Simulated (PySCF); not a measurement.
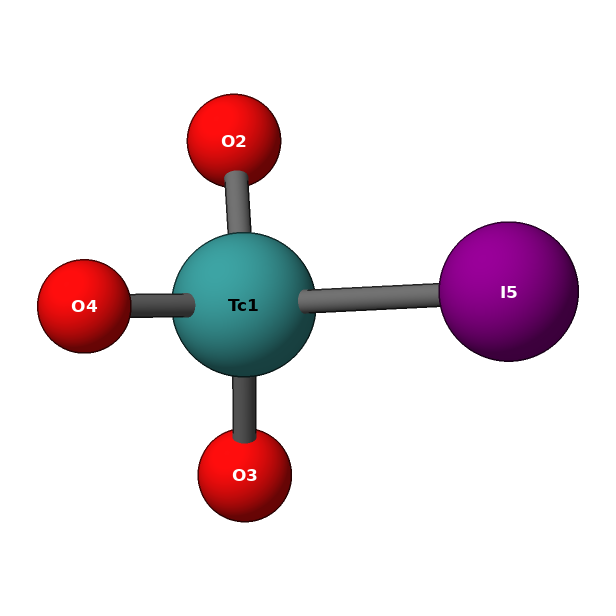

The questions are on Mulliken charges. The species is neutral and a spin singlet. The geometry was computed by an optimisation with PBE/def2-SVP with core potentials. Level of theory: RKS-based PBE, Tc def2-SVP with ECP28, O def2-SVP, I def2-SVP with ECP28; scalar-relativistic core potentials; density fitting (PySCF 2.14.0).

Give the Mulliken charges atom by atom.

```json
{"atom": "Tc1", "value (e)": "0.80"}
{"atom": "O2", "value (e)": "−0.28"}
{"atom": "O3", "value (e)": "−0.28"}
{"atom": "O4", "value (e)": "−0.28"}
{"atom": "I5", "value (e)": "0.05"}
```

Mulliken values depend strongly on the basis set and can even reverse the polarity of a bond. The search tried a few shapes and spins; others may lie lower.

Time and hardware: the PySCF run behind this (5 atoms in its input) took 90 s of wall time on 2 threads of Arm Neoverse N1. The host was shared with other jobs, which can slow a run.
